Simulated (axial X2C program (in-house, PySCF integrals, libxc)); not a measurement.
WCa: relativistic diatomic calculation

- system: WCa, single determinant with Ω = 2 (not the lowest found).
- method: PBE0, two-component X2C with atomic mean-field Coulomb and Gaunt terms, W dyall-cv3z, Ca dyall-cv3z (cores contracted) (axial X2C program (in-house, PySCF integrals, libxc))

### Outcome

```
   quantity                                                                  value
    outcome                            not converged in a step after the SCF shown
   hardware  1 thread of AMD EPYC (Zen 5), 24 GiB of memory available, shared host
  wall time                                                                   15 s
peak memory                                                               0.73 GiB
```

### What went wrong

The SCF whose log is shown converged, but a later step did not. The run therefore gave no full result.

### Input file
```
{"zs": [74, 20], "q": 0, "bas": ["dyall-cv3z", "dyall-cv3z"], "levels": ["PBE0", "HF", "TPSSh"], "cc": true, "r0": 3.08, "thr": -1.0, "nmax": 90, "npts": 10, "nst": 2, "ntry": 6}
```

The line is the task of a batch: nuclear charges, charge, bases, the levels to run, a first guess of the distance and further settings. This report covers PBE0 with spin-orbit coupling. The log is that of the reference distance 2.992 Å, started from orbitals converged before.

Launched within a batch (the task file carries these settings):
```bash
python <driver script> task.json out
```

### Output
```
two-component X2C + atomic mean field  PBE0
basis functions 290  fitting functions 1234  grid points 5805
iter        total energy     max residual
   1     -16822.404814899     6.34e-05
   2     -16822.404814904     1.48e-05
converged
one-electron -23592.21358297  Coulomb 6886.87661050  exact exchange -89.71504062  xc functional -274.96775314  nuclear repulsion 261.75878080  atomic mean-field constant -14.14382948
```

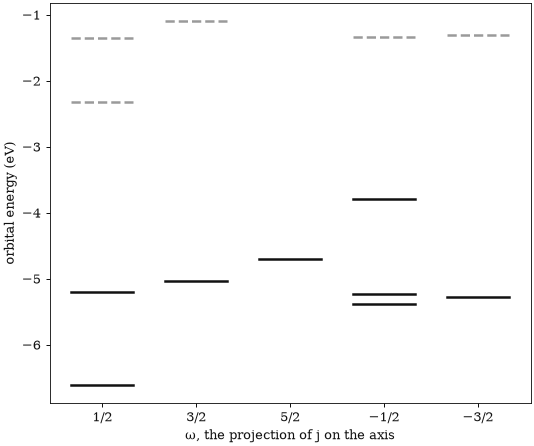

Orbital energies near the frontier at 2.99 Å, filled (solid) and empty (dashed). The highest filled spinor (−1/2; 42 % Ca p, 22 % W s) lies at −3.80 eV, the lowest empty one (1/2; 46 % Ca s, 26 % W p) at −2.31 eV.
